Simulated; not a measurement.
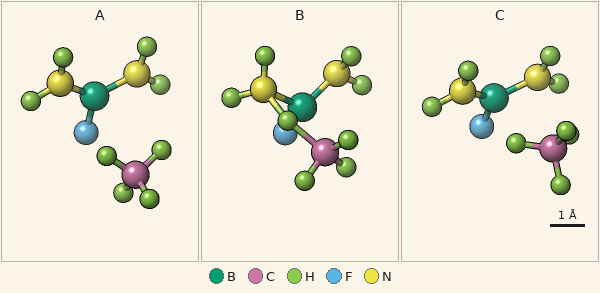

3 geometries from a converged minimum-energy path of CH₈BFN₂, shuffled. Style: ball-and-stick. Shown from a free direction.

Level of theory: RKS BLYP-D4/def2-SVP. Set-up: 5 movable images; climbing image; force threshold 0.05 eV/Å; iteration limit 60; starting path through a guess of the saddle point.

> Which of them lies highest in energy?

B. In order along the path, whose images run from 0 to 6: B (image 3, +166.5 kJ/mol), C (image 5, −83.4 kJ/mol), A (image 6, −82.8 kJ/mol). Breaking: B–C (1.58 → 3.29 Å), H–N (1.03 → 2.96 Å). Forming: B–N (3.13 → 1.42 Å), C–H (4.06 → 1.11 Å).

Cost: 4.6 min on 4 threads of Arm Neoverse V1 (shared host), peak memory 0.15 GiB.
